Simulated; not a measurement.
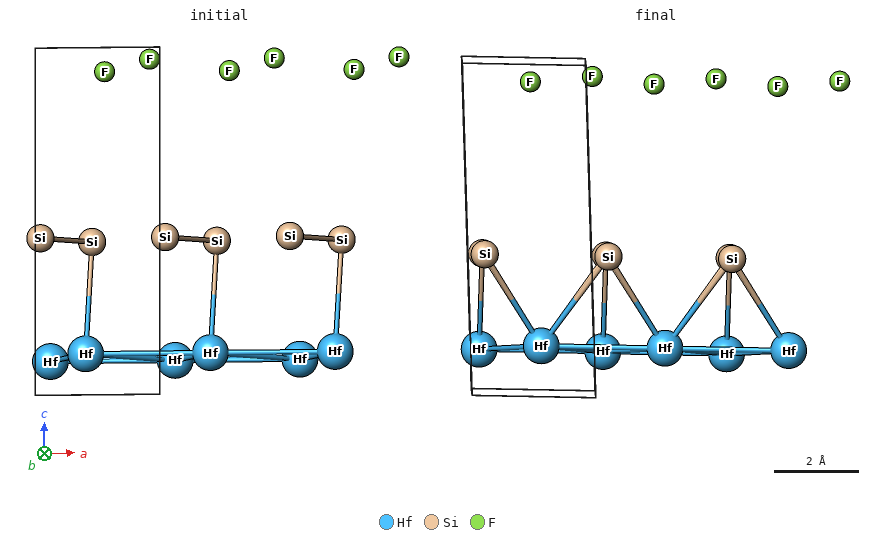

The structure of crystalline HfSiF (a generated structure, set up in P1) (coarse preliminary run) before (left) and after (right) a relaxation, at one scale.

The picture is a ball-and-stick view of the cell of the calculation, repeated 3 × 1 × 1 with one cell outlined, seen along the b axis.

Theory: DFT PBE, scalar-relativistic, plane waves, PAW. Set-up: plane-wave cutoff 420 eV; k-point mesh 8 × 4 × 4; occupations gaussian; smearing width 0.2 eV; no spin polarisation; cell and atoms relaxed; force threshold 0.025 eV/Å; at most 60 steps.

**Summarise the run.**

The run was cut off at its time limit before the relaxation converged, so the last structure is only a point on the way. The energy falls by 656 meV per atom in 10 geometry steps. The largest force component goes from 4 to 0.094 eV/Å. The pressure goes from 9.15 to 0.02 GPa. The largest move relative to the cell is that of a Si atom, 1.21 Å roughly along [−3 1 0]. Largest moves by element: Si 1.21 Å, Hf 0.72 Å, F 0.47 Å. Cell: a 2.982 → 2.958 Å (−0.8 %), b 5.012 → 5.228 Å (+4.3 %), c 8.301 → 7.949 Å (−4.2 %), α 90.2° → 86.5°, β 89.5° → 92.8°, γ 89.4° → 89.9°. Volume −1.2 %. Some distances before and after: Hf–Si 4.139 → 2.892 Å, Si–Si 2.685 → 3.889 Å, Hf–Si 3.898 → 2.735 Å, Hf–Si 4.007 → 2.984 Å. New bonds form: Hf–Si (3.90 → 2.73 Å). Among the angles between lasting bonds that change: Hf–Si–Si 92.7° → 65.6°, Hf–Si–Si 93.6° → 117.8°, Hf–F–Hf 98.1° → 84.3°. The space group stays P1 (No. 1). The run took 8.1 min on 1 thread of Intel(R) Xeon(R) Processor @ 2.70GHz, on a shared host, peak memory 0.57 GiB.
